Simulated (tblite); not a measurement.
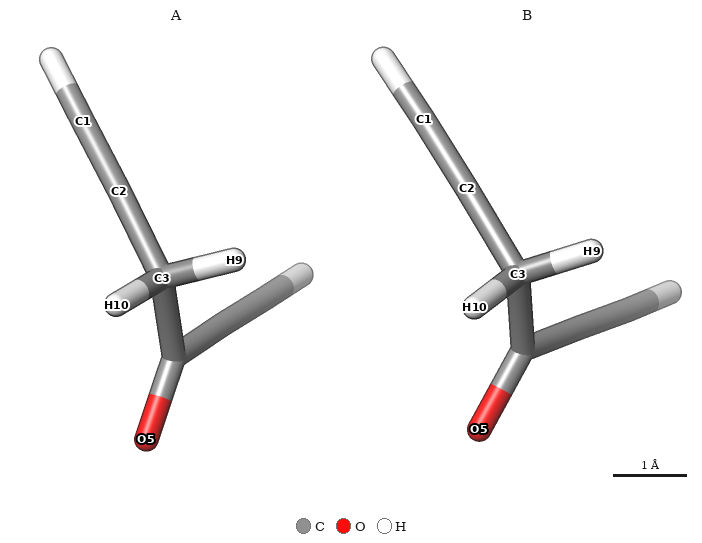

Two geometries of C6H4O, drawn at one scale. One is the start of a relaxation, the other its converged end. A stick model, seen from a free direction.

These are results of GFN2-xTB geometry optimisation, gas phase (tblite), not measurements. 

**Which geometry has the lower energy?**

Structure A is the relaxed one. The largest move after the best rigid fit is that of an H atom, 0.34 Å. Largest moves by element: H 0.34 Å, O 0.32 Å, C 0.23 Å. Among the contacts that change: C–O 1.255 → 1.204 Å, C–H 1.135 → 1.093 Å, C–C 1.486 → 1.523 Å, C–H 1.067 → 1.051 Å. Among the angles between lasting bonds that change: O–C–C 118.6° → 123.6°, H–C–H 114.1° → 109.1°, C–C–C 117.3° → 112.9°. The energy falls by 4.14 kcal/mol in 80 geometry steps. The run took 0.28 s on 1 thread of Arm Neoverse V2 (shared host).
